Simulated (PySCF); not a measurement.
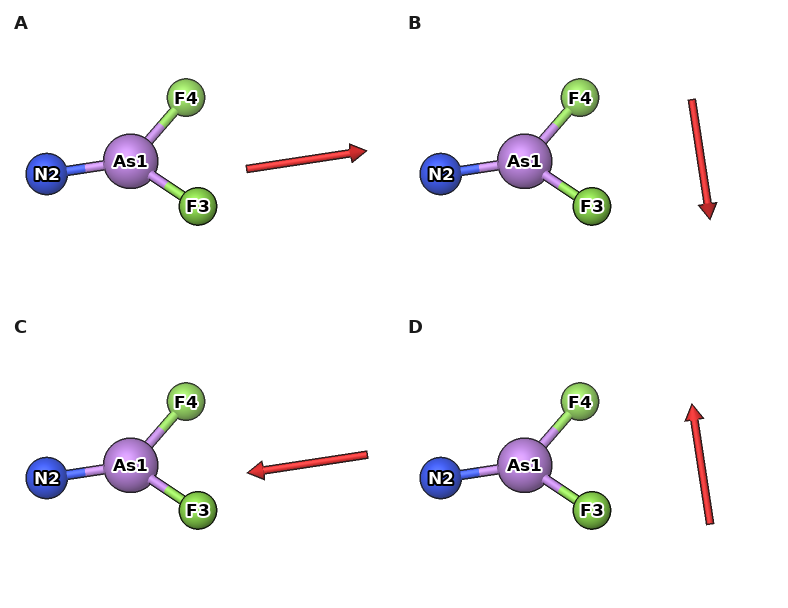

The same molecule four times, each with an arrow. The computed structure is the end point of a PBE0/def2-TZVP optimisation. Properties computed with RKS-based PBE0, As def2-TZVP, N def2-TZVP, F def2-TZVP; non-relativistic; density fitting (PySCF 2.14.0).

### Which arrow points along the dipole moment, from the negative to the positive end?

A. The dipole moment is 1.48 D; it points from the side of N2 to the side of F3, F4 (the outermost atoms at the two ends).

Run time: the PySCF run behind this (4 atoms in its input) took 26 s of wall time on 4 threads (processor not recorded).
